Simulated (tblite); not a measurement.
## Run report: CH4BFOSi, frequency calculation

- system: CH4BFOSi
- method: GFN1-xTB, R-SCC (tblite 0.8.0)

The geometry was optimised with GFN1-xTB.

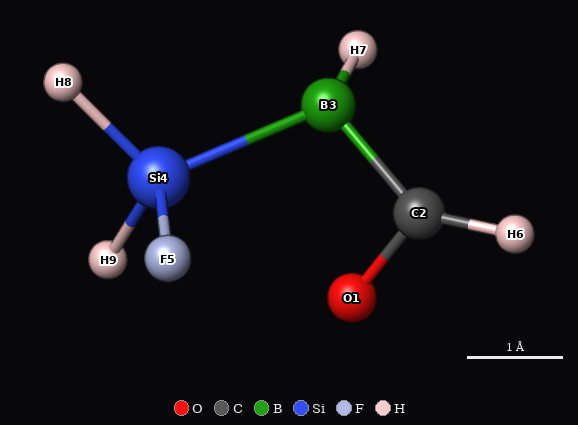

*The structure as given in the input (ball-and-stick view, seen at a tilt; atoms are numbered from 1 in the order of the input).*

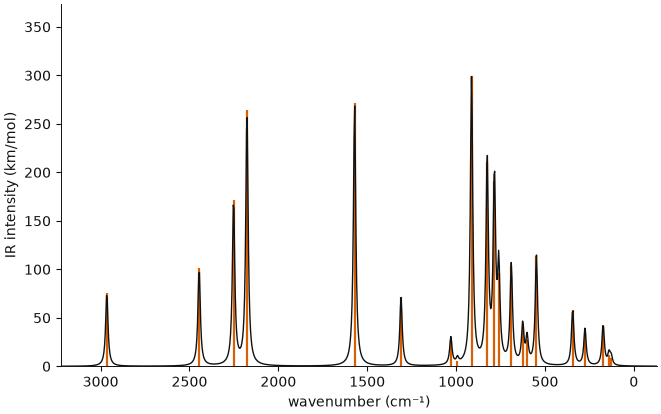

*Harmonic infrared spectrum, unscaled: sticks (degenerate modes added up, dark ones marked on the axis) with a Lorentzian envelope of 16 cm⁻¹ full width, scaled to the tallest stick.*

21 modes from 127 to 2965 cm⁻¹, none imaginary. The strongest line is at 913 cm⁻¹ (299 km/mol).

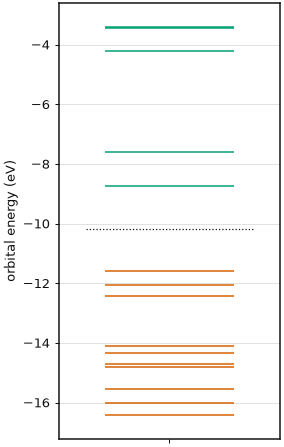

*Orbital energies near the frontier; the dotted line parts filled from empty levels, and levels within 0.02 eV of each other stand side by side.*

Highest filled −11.59 eV, lowest empty −8.74 eV, 2.85 eV apart.

The input and output of the run follow.

Input file (xtb_job.py)
```python
import json
import numpy as np
from tblite.interface import Calculator
from tblite.interface import symbols_to_numbers
from ase.data import atomic_masses

symbols = list(map(str, np.loadtxt("start.xyz", skiprows=2, usecols=0, dtype=str, ndmin=1)))
numbers = np.array(symbols_to_numbers(symbols))
positions = np.loadtxt("start.xyz", skiprows=2, usecols=(1, 2, 3), ndmin=2) / 0.529177210903

calculator = Calculator("GFN1-xTB", numbers, positions, charge=0, uhf=0)
calculator.set("verbosity", 0)
calculator.set("accuracy", 0.01)
wfn = calculator.singlepoint()
h = 0.005  # bohr
n = positions.size
H, D = np.zeros((n, n)), np.zeros((n, 3))
for a in range(n):
    g, d = [], []
    for sign in (1, -1):
        x = positions.ravel().copy()
        x[a] += sign * h
        calculator.update(x.reshape(-1, 3))
        y = calculator.singlepoint()
        g.append(y.get('gradient').ravel())
        d.append(y.get('dipole'))
    H[a], D[a] = (g[0] - g[1]) / (2 * h), (d[0] - d[1]) / (2 * h)
mass = np.repeat(atomic_masses[numbers], 3)
H = (H + H.T) / 2 / np.sqrt(np.outer(mass, mass))
# project out translations and rotations
com = positions - atomic_masses[numbers] @ positions / atomic_masses[numbers].sum()
T = [np.tile(v, len(numbers)) for v in np.eye(3)] + [np.cross(com, v).ravel() for v in np.eye(3)]
U, sv, _ = np.linalg.svd((np.array(T) * np.sqrt(mass)).T)
Q = U[:, (sv > 1e-3 * sv.max()).sum():]
w, V = np.linalg.eigh(Q.T @ H @ Q)
freq = np.sign(w) * np.sqrt(np.abs(w)) * 5140.487
inten = (((Q @ V).T / np.sqrt(mass)) @ D) ** 2
inten = inten.sum(axis=1) * 974.88
print(f"E = {wfn.get('energy'):.8f} Eh, max gradient {np.abs(wfn.get('gradient')).max():.2e} Eh/bohr")
print("mode   frequency/cm^-1   IR/(km/mol)")
for i, (v, s) in enumerate(zip(freq, inten), 1):
    print(f"{i:4d} {v:14.2f} {s:14.3f}")
zpe = freq[freq > 0].sum() / 2 / 219474.63
print(f"imaginary modes: {(freq < -10).sum()}, zero-point energy {zpe:.6f} Eh = {zpe * 2625.4996:.4f} kJ/mol")
out = {k: np.asarray(wfn.get(k)).tolist() for k in ("energy", "gradient", "charges", "dipole", "orbital-energies", "orbital-occupations")}
out.update(symbols=symbols, positions=(positions * 0.529177210903).tolist(), frequencies=freq.tolist(), intensities=inten.tolist(), zpe=zpe)
json.dump(out, open("results.json", "w"))
```

File start.xyz
```
9
start geometry
O     -0.939428     0.355214     1.093424
C     -0.147220     1.277937     0.857606
B      0.945922     0.390468     0.287251
Si    -0.056539    -0.903765    -0.852971
F     -1.204241    -0.149838    -1.649324
H     -0.365835     2.308271     1.162321
H      1.786893     0.143446     1.105520
H      0.743872    -1.497267    -1.917592
H     -0.675024    -1.970665    -0.103535
```

Launch command:
```bash
python xtb_job.py
```

Output
```
E = -17.39979580 Eh, max gradient 1.85e-05 Eh/bohr
mode   frequency/cm^-1   IR/(km/mol)
   1         127.27          8.650
   2         139.42         11.997
   3         172.57         42.488
   4         274.64         38.307
   5         343.88         58.528
   6         547.90        113.488
   7         600.39         26.999
   8         624.99         40.941
   9         689.14        103.044
  10         759.84         96.278
  11         784.53        191.180
  12         825.01        211.137
  13         912.98        298.830
  14         992.13          5.872
  15        1029.41         28.391
  16        1309.70         71.221
  17        1571.02        271.571
  18        2176.56        264.239
  19        2251.89        171.373
  20        2445.69        101.650
  21        2965.06         75.844
imaginary modes: 0, zero-point energy 0.049081 Eh = 128.8618 kJ/mol
```

Summary

```tsv
quantity	value
outcome	converged
total energy	−17.399796 hartree
basis functions	33
largest force	0.001 eV/Å
HOMO	−11.59 eV
LUMO	−8.74 eV
zero-point energy	0.049081 hartree
dipole moment	3.58 D
wavenumbers, lowest and highest	127 and 2965 cm⁻¹
hardware	1 thread of Intel Xeon @ 2.50GHz (Skylake/Cascade Lake), 189 GiB of memory available, shared host
wall time	0.77 s
peak memory	0.068 GiB
```
